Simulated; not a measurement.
## GaSb: geometry relaxation (part 1 of 3)

GaSb (slab, 4 atoms in the cell), computed with DFT PBE+D3(BJ), scalar-relativistic, plane waves, PAW, PAW set soft_1, no spin polarisation.

The input holds or restrains some coordinates. Forces given for the steps count only the free coordinates. Figures and captions count atoms from 1; the log counts them from 0 in places.

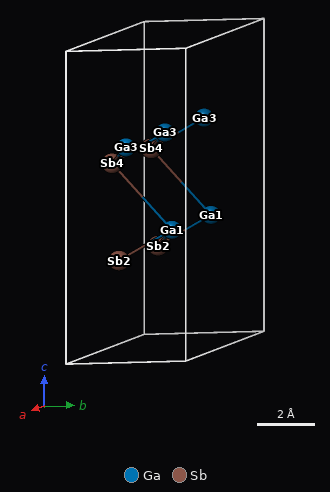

Fig. 1: The input geometry (ball-and-stick view of the 2 × 1 repeat of the cell, with the vacuum cut short, seen slightly off an axis; atoms are numbered from 1 in the order of the input). An atom can appear more than once, as a periodic image.

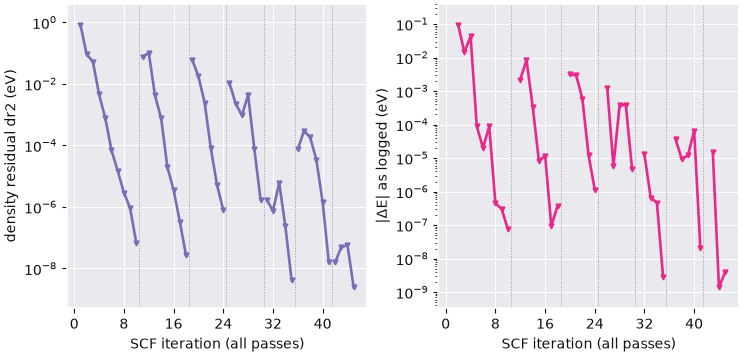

Fig. 2: Convergence of the self-consistent field: density residual dr2 and size of the energy change against the SCF iteration. The dotted lines part the SCF passes of the relaxation: geometry steps, rejected trials and re-solves on a re-selected basis. The 7 passes take 4 to 10 iterations each, 45 in all.

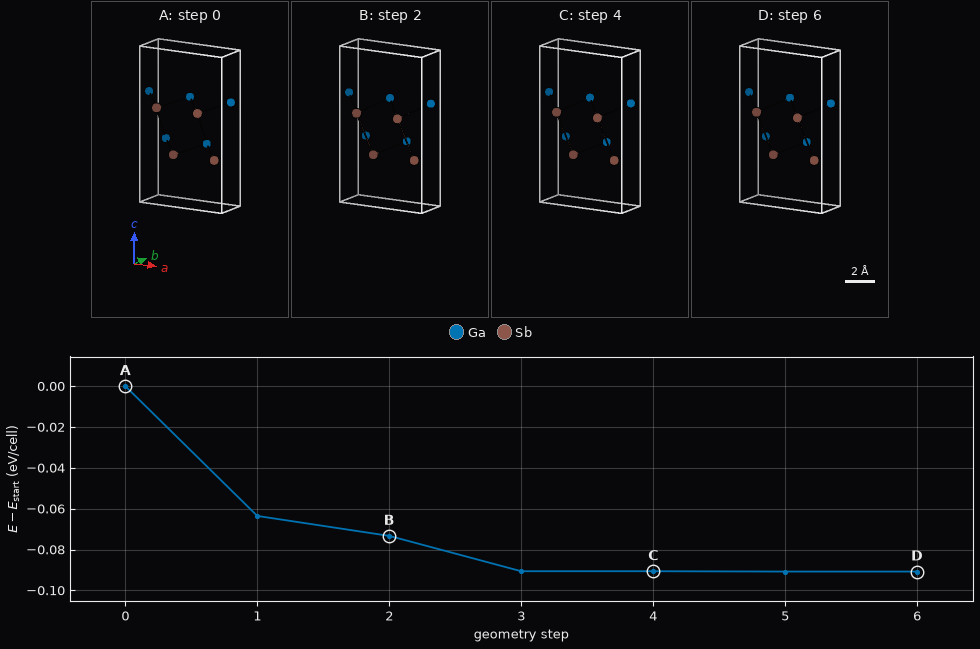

Fig. 3: Frames of the restrained relaxation (ball-and-stick view of the 2 × 1 repeat of the cell, with the vacuum cut short, seen slightly off an axis) above the curves, on which the letters mark them (the first geometry is step 0 here and step 1 in the log).

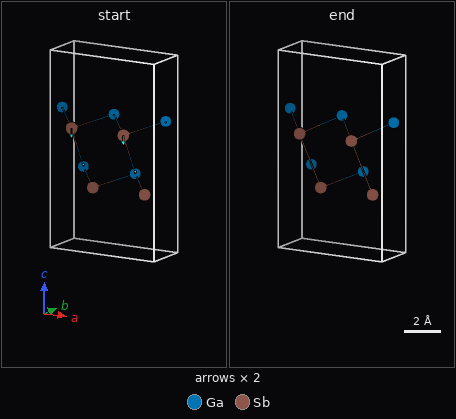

Fig. 4: Before (left) and after (right) the restrained relaxation, at one scale (ball-and-stick view of the 2 × 1 repeat of the cell, with the vacuum cut short, seen slightly off an axis). The teal arrows give the displacements, magnified 2 times. The energy falls by 90.8 meV per cell of the calculation in 6 geometry steps. The largest force component goes from 0.26 to 0.00099 eV/Å. Sb4 moves most: 0.32 Å. Largest moves by element: Sb 0.32 Å, Ga 0.12 Å. The cell stays as it was. Distances before and after: Ga1–Sb4 3.268 → 2.952 Å, Sb2–Sb4 3.558 → 3.261 Å, Ga3–Sb4 2.664 → 2.757 Å, Ga1–Sb2 2.664 → 2.708 Å. Among the angles that change: Sb4–Ga1–Sb4 83.4° → 94.9°, Ga1–Sb4–Ga1 83.4° → 94.9°, Ga1–Sb4–Ga3 142.4° → 149.3°. (Atoms are counted from 1 in the order of the input.)

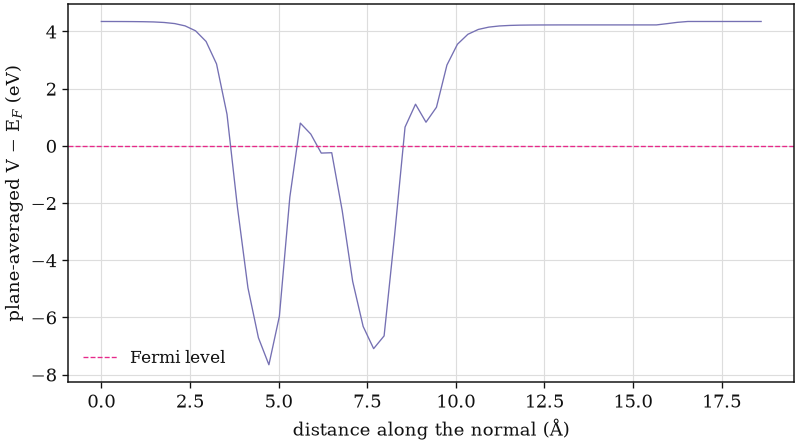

Fig. 5: Plane average of the electrostatic potential energy of an electron across the cell, from the Fermi level. The vacuum level lies 4.23 eV above the Fermi level on the upper side and 4.35 eV on the lower.

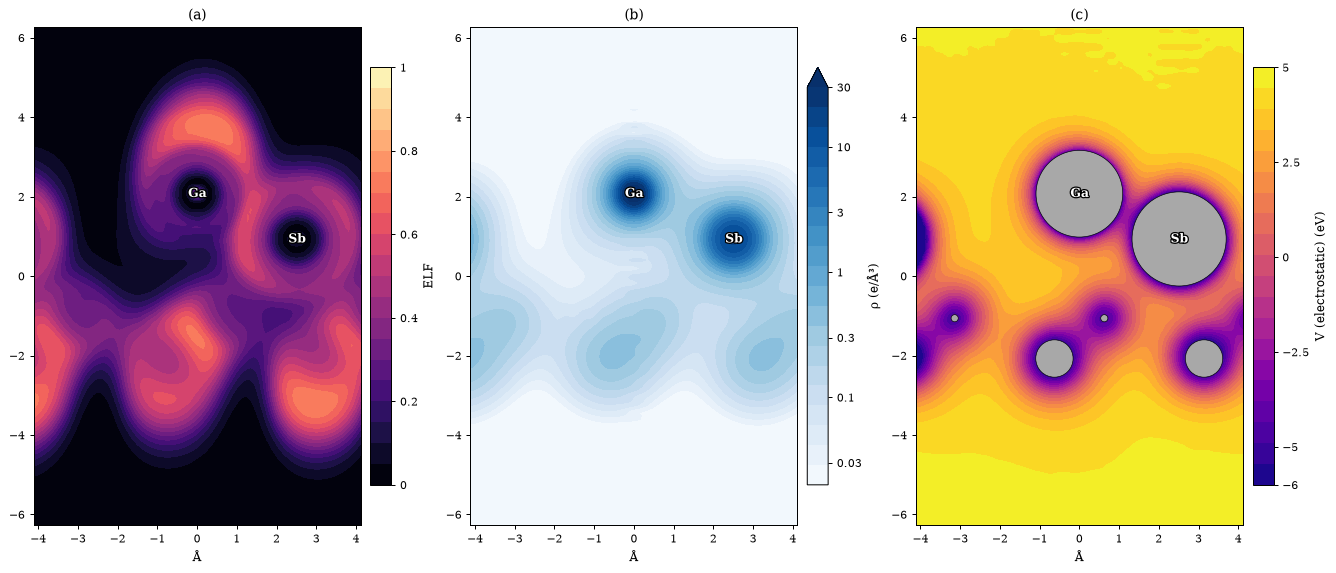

Fig. 6: (a) ELF; (b) valence pseudo-density; (c) electrostatic potential (local pseudopotential plus Hartree) felt by an electron on the (110) plane of the calculation cell, a cut from vacuum to vacuum. Grey discs, where drawn, cover atomic cores. Atoms in the plane: Ga and Sb. Ga–Sb (2.76 Å): ρ at the midpoint is about 0.33 e/Å³; the ELF peaks at about 0.60 between the atoms. The density dies away to nearly zero in the vacuum. In a PAW calculation such maps are meaningful between the atoms, not at the nuclei.

The input that produced these results follows, with the program's output.

## The input
```yaml
crystal:
  lattice:
    - [4.3491655765, 0.0, 0.0]
    - [-2.1745827882, 3.7664878745, 0.0]
    - [0.0, 0.0, 18.910290391]
  atoms:
    - { symbol: Ga, position: [0.3333333333, 0.6666666667, 0.2849691071] }
    - { symbol: Sb, position: [0.6666666667, 0.3333333333, 0.2379656741] }
    - { symbol: Ga, position: [0.0, 1.5, 0.4611278549] }
    - { symbol: Sb, position: [0.3333333333, 1.1666666667, 0.4140028005] }
basis:
  ecutwfc: 420
kpoints:
  mp_grid: { grid: [6, 6, 1] }
hamiltonian:
  xc: pbe
  pseudopotentials: { kind: paw, paw: { folder: soft_1 } }
  dispersion: d3bj
scf:
  occupations: { method: gaussian, width: 0.05 }
output:
  forces: true
  eigenvalues: true
  write_density: true
  write_potential: true
  elf: true
  volumetric_format: npy
relax:
  adjacent_minimum: "off"
  f_tol: 0.003
  max_steps: 20
  constraints: [{ site: 1 }, { sites: [0, 2, 3], fix: xy }]
efield:
  axis: 3
  dipole_correction: true
  ramp_width: 0.04
```

Run as:
```bash
dft run input.yaml --threads 1 --pin off --max-ram 3072MiB --backend cpu --events-out ev --progress --plain --runs-dir out
```

## Log
```
Engine: dft, aarch64-unknown-linux-gnu
Pseudopotentials: kind: paw
Pseudopotential: Ga, paw, valence charge 13, recommended cutoff 420 eV (normal), [file]
Pseudopotential: Sb, paw, valence charge 15, recommended cutoff 420 eV (normal), [file]
Functional definition: PBE
  parameter kappa = 0.804
  parameter beta = 0.06672455060314922
  exchange = pbe_x(kappa = kappa, mu = beta*pi^2/3)
  correlation = pbe_c(beta = beta)
Crystal: 4 atoms, lattice volume = 309.771 Å³
Basis set: ecut = 420 eV, 6069 PW (Γ), exchange–correlation on 60×60×256 points (8 copies of the dense FFT grid, shifted against one another)
Bands: 34, of which v1, the nominal top of the filled ones, is band 28 counted from 1 (27 counted from 0)
Symmetry: 2 space group operations
Space group: Cm (ITA 8), of the structure as read, at distance tolerance 6.8e-5 Å
k-points: 13 of 36 (time reversal used)
Non-local potential: Ga, projectors of the file, l = 0: 2, l = 1: 2, l = 2: 3, l = 3: 1
Non-local potential: Sb, projectors of the file, l = 0: 2, l = 1: 2, l = 2: 2, l = 3: 1
PAW form: soft (Blöchl's): semilocal exchange-correlation on the pseudo side does not see the compensation charge
PAW one-centre angular grid: Ga, 590 points (default); XC on 64 Gauss nodes
PAW one-centre angular grid: Sb, 590 points (default); XC on 64 Gauss nodes
Initial density: superposition of atomic densities (neutral atoms: chi_scale 0, normalization atom)
Initial wavefunctions: pseudopotential atomic-orbital guess
Functional: x = pbe(κ = 0.804, μ = 0.2195149727645171), c = pbe(β = 0.06672455060314922)
iter 1 solved again at ethr=1.50e-3 eV; its pass at ethr=3.10e-3 eV (dr2=8.41e-1 eV) is discarded
SCF iter   1: F=—  HF=-20535.298931 eV  |F-HF|=—  |Δ(HF+E_count)|=         —  Δρ=1.44e-2  dr2=8.47e-1  ethr=1.50e-3  p=-0.000 e·Å  D=-3.68e-6 V/Å  ΔV_dip=0.00 eV  dr2_dipole=5.75e-2  V_vac-E_F(+/−)=5.35/5.35 eV  ⟨swp⟩=1.0  Hψ=2522  notcnv=0
efield: sawtooth ramp at fractional position 0.8295 (placed from the atoms, in the widest stretch of the axis that holds none; the zero of the levels goes with the place), width 0.0400; the density the first Hamiltonian is built on has a dipole p = -0.000 e·Å; the dipole correction subtracts the counter field D = -3.68e-6 V/Å, which shifts the + side's vacuum level by +0.00 eV against the − side's; the planar-averaged density in the ramp window peaks in size at 3.1e-6 e/Å³
preconditioner: auto → LDOS  [metal: Δε(μ)=0.027 eV  Ē_g=12.986 eV  σ=0.050 eV  W_gap=0.28  n_scr=54 (ndim 8)  ℏωp=12.7 eV  f_vac=0.581  D(μ)=3.20/eV (n_scr^D=8)  β→1.0]
SCF iter   2: F=—  HF=-20535.202199 eV  |F-HF|=—  |Δ(HF+E_count)|=   9.67e-2  Δρ=6.10e-3  dr2=9.04e-2  ethr=1.50e-3  p=0.031 e·Å  D=1.83e-2 V/Å  ΔV_dip=-0.35 eV  dr2_dipole=1.33e-3  V_vac-E_F(+/−)=4.50/4.85 eV  ⟨swp⟩=3.8  Hψ=915  notcnv=0  defer=3
SCF iter   3: F=—  HF=-20535.216568 eV  |F-HF|=—  |Δ(HF+E_count)|=   1.44e-2  Δρ=4.60e-3  dr2=5.33e-2  ethr=1.61e-4  p=0.031 e·Å  D=1.82e-2 V/Å  ΔV_dip=-0.34 eV  dr2_dipole=3.19e-3  V_vac-E_F(+/−)=4.38/4.73 eV  ⟨swp⟩=3.8  Hψ=1028  notcnv=0  defer=17
SCF iter   4: F=—  HF=-20535.173424 eV  |F-HF|=—  |Δ(HF+E_count)|=   4.31e-2  Δρ=7.13e-4  dr2=4.56e-3  ethr=9.51e-5  p=0.033 e·Å  D=1.92e-2 V/Å  ΔV_dip=-0.36 eV  dr2_dipole=6.38e-4  V_vac-E_F(+/−)=4.34/4.70 eV  ⟨swp⟩=2.0  Hψ=720  notcnv=0  defer=17
SCF iter   5: F=—  HF=-20535.173512 eV  |F-HF|=—  |Δ(HF+E_count)|=   8.79e-5  Δρ=3.28e-4  dr2=7.68e-4  ethr=8.15e-6  p=0.034 e·Å  D=2.01e-2 V/Å  ΔV_dip=-0.38 eV  dr2_dipole=1.46e-4  V_vac-E_F(+/−)=4.27/4.65 eV  ⟨swp⟩=2.0  Hψ=667  notcnv=0  defer=17
SCF iter   6: F=—  HF=-20535.173533 eV  |F-HF|=—  |Δ(HF+E_count)|=   2.04e-5  Δρ=9.31e-5  dr2=6.95e-5  ethr=1.37e-6  p=0.035 e·Å  D=2.03e-2 V/Å  ΔV_dip=-0.38 eV  dr2_dipole=1.19e-5  V_vac-E_F(+/−)=4.24/4.63 eV  ⟨swp⟩=2.7  Hψ=749  notcnv=0  defer=17
SCF iter   7: F=—  HF=-20535.173622 eV  |F-HF|=—  |Δ(HF+E_count)|=   8.89e-5  Δρ=4.39e-5  dr2=1.48e-5  ethr=1.24e-7  p=0.035 e·Å  D=2.04e-2 V/Å  ΔV_dip=-0.39 eV  dr2_dipole=3.11e-6  V_vac-E_F(+/−)=4.23/4.62 eV  ⟨swp⟩=2.0  Hψ=675  notcnv=0  defer=17
SCF iter   8: F=—  HF=-20535.173621 eV  |F-HF|=—  |Δ(HF+E_count)|=   4.48e-7  Δρ=2.07e-5  dr2=2.94e-6  ethr=2.64e-8  p=0.035 e·Å  D=2.04e-2 V/Å  ΔV_dip=-0.39 eV  dr2_dipole=3.34e-7  V_vac-E_F(+/−)=4.23/4.62 eV  ⟨swp⟩=2.0  Hψ=639  notcnv=0  defer=17
SCF iter   9: F=—  HF=-20535.173621 eV  |F-HF|=—  |Δ(HF+E_count)|=   3.04e-7  Δρ=1.07e-5  dr2=9.06e-7  ethr=5.25e-9  p=0.035 e·Å  D=2.04e-2 V/Å  ΔV_dip=-0.39 eV  dr2_dipole=1.55e-7  V_vac-E_F(+/−)=4.23/4.62 eV  ⟨swp⟩=2.0  Hψ=660  notcnv=0  defer=17
SCF iter  10: F=-20535.173621 eV  HF=-20535.173621 eV  |F-HF|=1.36e-8  |Δ(HF+E_count)|=   7.64e-8  Δρ=2.56e-6  dr2=6.64e-8  ethr=4.02e-10  p=0.035 e·Å  D=2.05e-2 V/Å  ΔV_dip=-0.39 eV  dr2_dipole=1.33e-8  V_vac-E_F(+/−)=4.23/4.62 eV  ⟨swp⟩=15.8  Hψ=3573  notcnv=0
SCF 1 converged in 10 iterations: F = -20535.173621 eV  dr2 = 6.64e-8
  greatest PAW one-centre occupation: 0.995 electrons in one spin orbital (limit 2), on the Sb atom at site 3 (counted from 0), in its partial waves of l = 2
relax step   1: F+E_penalty+E_count = -20535.17362091 eV  Δ(F+E_penalty+E_count) = +0.000e0 eV  max|allowed force component| = 2.579e-1 eV/Å  Δτ_max = 0.0000 Å  (10 SCF iters, dr2 threshold 2.25e-7 eV, accepted)
Initial density: handed on by an earlier stage of this run
Initial wavefunctions: those handed on with the density
iter 1 solved again at ethr=1.30e-4 eV; its pass at ethr=3.10e-3 eV (dr2=7.26e-2 eV) is discarded
SCF iter   1: F=—  HF=-20535.247554 eV  |F-HF|=—  |Δ(HF+E_count)|=         —  Δρ=5.20e-3  dr2=7.44e-2  ethr=1.30e-4  p=0.035 e·Å  D=2.05e-2 V/Å  ΔV_dip=-0.39 eV  dr2_dipole=4.10e-3  V_vac-E_F(+/−)=4.21/4.59 eV  ⟨swp⟩=1.7  Hψ=1880  notcnv=0  defer=16
efield: sawtooth ramp at fractional position 0.8295 (handed on by an earlier solve), width 0.0400; the density the first Hamiltonian is built on has a dipole p = 0.035 e·Å; the dipole correction subtracts the counter field D = 2.05e-2 V/Å, which shifts the + side's vacuum level by -0.39 eV against the − side's; the planar-averaged density in the ramp window peaks in size at 8.4e-7 e/Å³
preconditioner: auto → Resta (q_TF=auto, 2.052 Å⁻¹)  ε∞=1.9  [insulator: Δε(μ)=0.195 eV  Ē_g=13.193 eV  σ=0.050 eV  W_gap=0.99  n_scr=54 (ndim 8)  ℏωp=12.7 eV  f_vac=0.602  D(μ)=0.03/eV (n_scr^D=0)  ε∞_Penn≈1.9  vacuum switching on, ρ_ref=1.3e-2 e/Å³]
SCF iter   2: F=—  HF=-20535.245358 eV  |F-HF|=—  |Δ(HF+E_count)|=   2.20e-3  Δρ=2.59e-3  dr2=1.03e-1  ethr=1.30e-4  p=0.001 e·Å  D=5.67e-4 V/Å  ΔV_dip=-0.01 eV  dr2_dipole=4.07e-2  V_vac-E_F(+/−)=4.36/4.37 eV  ⟨swp⟩=3.5  Hψ=694  notcnv=0  defer=16
preconditioner: auto → LDOS  [insulator: Δε(μ)=0.138 eV  Ē_g=13.125 eV  σ=0.050 eV  W_gap=0.95  n_scr=54 (ndim 8)  ℏωp=12.7 eV  f_vac=0.601  D(μ)=0.23/eV (n_scr^D=2)  ε∞_Penn≈1.9  β→1.0]
SCF iter   3: F=—  HF=-20535.236817 eV  |F-HF|=—  |Δ(HF+E_count)|=   8.54e-3  Δρ=1.03e-3  dr2=4.23e-3  ethr=1.30e-4  p=0.026 e·Å  D=1.52e-2 V/Å  ΔV_dip=-0.29 eV  dr2_dipole=1.18e-3  V_vac-E_F(+/−)=4.26/4.54 eV  ⟨swp⟩=2.0  Hψ=513  notcnv=0  defer=16
SCF iter   4: F=—  HF=-20535.237161 eV  |F-HF|=—  |Δ(HF+E_count)|=   3.44e-4  Δρ=3.32e-4  dr2=7.49e-4  ethr=7.56e-6  p=0.020 e·Å  D=1.19e-2 V/Å  ΔV_dip=-0.22 eV  dr2_dipole=3.93e-5  V_vac-E_F(+/−)=4.31/4.54 eV  ⟨swp⟩=2.0  Hψ=827  notcnv=0  defer=16
SCF iter   5: F=—  HF=-20535.237153 eV  |F-HF|=—  |Δ(HF+E_count)|=   8.24e-6  Δρ=9.47e-5  dr2=1.98e-5  ethr=1.34e-6  p=0.021 e·Å  D=1.22e-2 V/Å  ΔV_dip=-0.23 eV  dr2_dipole=4.35e-7  V_vac-E_F(+/−)=4.30/4.53 eV  ⟨swp⟩=2.0  Hψ=800  notcnv=0  defer=16
iter 6 did not close the SCF: its close was put off until two iterations running show no level that it waits for move by more than its bar (scf_convergence_deferred on its scf_iter line)
SCF iter   6: F=-20535.237161 eV  HF=-20535.237164 eV  |F-HF|=3.64e-6  |Δ(HF+E_count)|=   1.18e-5  Δρ=3.43e-5  dr2=3.55e-6  ethr=7.42e-9  p=0.021 e·Å  D=1.22e-2 V/Å  ΔV_dip=-0.23 eV  dr2_dipole=2.40e-7  V_vac-E_F(+/−)=4.30/4.53 eV  ⟨swp⟩=18.5  Hψ=4669  notcnv=0
iter 7 did not close the SCF: its close was put off until two iterations running show no level that it waits for move by more than its bar (scf_convergence_deferred on its scf_iter line)
SCF iter   7: F=-20535.237165 eV  HF=-20535.237164 eV  |F-HF|=2.97e-7  |Δ(HF+E_count)|=   9.21e-8  Δρ=1.03e-5  dr2=3.35e-7  ethr=6.33e-9  p=0.021 e·Å  D=1.22e-2 V/Å  ΔV_dip=-0.23 eV  dr2_dipole=6.69e-10  V_vac-E_F(+/−)=4.30/4.53 eV  ⟨swp⟩=11.0  Hψ=3615  notcnv=0
SCF iter   8: F=-20535.237165 eV  HF=-20535.237165 eV  |F-HF|=7.81e-8  |Δ(HF+E_count)|=   3.78e-7  Δρ=3.26e-6  dr2=2.66e-8  ethr=5.99e-10  p=0.021 e·Å  D=1.22e-2 V/Å  ΔV_dip=-0.23 eV  dr2_dipole=1.62e-11  V_vac-E_F(+/−)=4.30/4.53 eV  ⟨swp⟩=9.7  Hψ=3308  notcnv=0
SCF 2 converged in 8 iterations: F = -20535.237165 eV  dr2 = 2.66e-8
  greatest PAW one-centre occupation: 0.996 electrons in one spin orbital (limit 2), on the Sb atom at site 3 (counted from 0), in its partial waves of l = 2
relax step   2: F+E_penalty+E_count = -20535.23716494 eV  Δ(F+E_penalty+E_count) = -6.354e-2 eV  max|allowed force component| = 3.094e-1 eV/Å  Δτ_max = 0.1933 Å  (8 SCF iters, dr2 threshold 4.16e-6 eV, accepted)
```

Time and hardware: the PBE+D3(BJ) relaxation behind this (4 atoms in its input) needed 1.7 min of wall time on one thread of Arm Neoverse V2, with a peak memory of 0.48 GiB. The host was shared, so the time is rough. The program was a development build.
